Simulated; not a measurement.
# Phonon sideband, S = 16.4

A model of a colour centre with displaced harmonic modes; the modes are chosen for illustration and stand for no material. The left panel shows three vibrations and how strongly an electronic transition excites each, the right one the spectrum that follows at 400 K. The transition without any vibration lies at 4.488 eV (dashed).

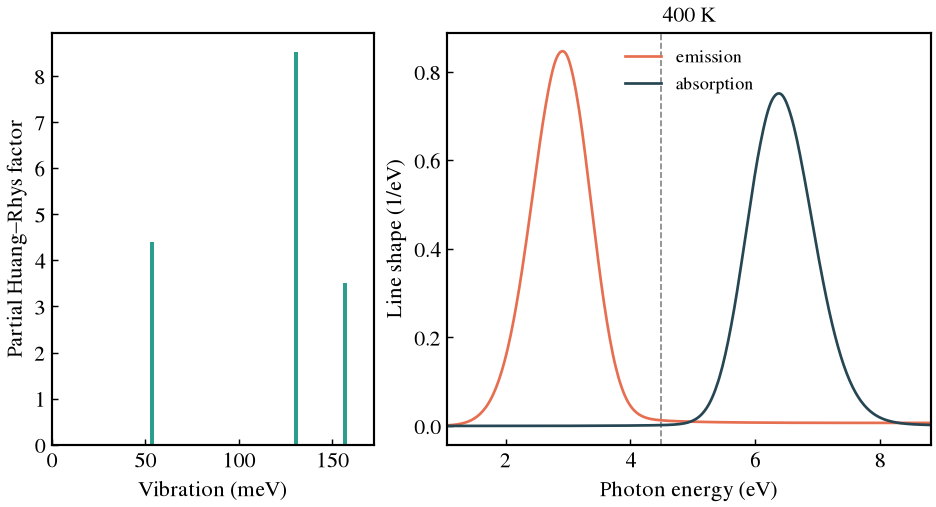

The Huang–Rhys factors add up to 16.43, the mean number of quanta that the transition leaves behind at low temperature. The mode at 130.9 meV carries the largest part of the relaxation energy, which is 1.90 eV in all. At absolute zero the zero-phonon line has a share exp(−16.43) = 7.3 × 10⁻⁸ of the line shape, before the factor of the photon energy that emission and absorption add, so the spectrum is all sideband. Emission peaks at 2.921 eV and absorption at 6.384 eV, on either side of the zero-phonon line.

Values given without a source come from calculations.

The run (sum-sidebands (post-processing)) took 2.8 s on 1 thread of Arm Neoverse N1, shared host.
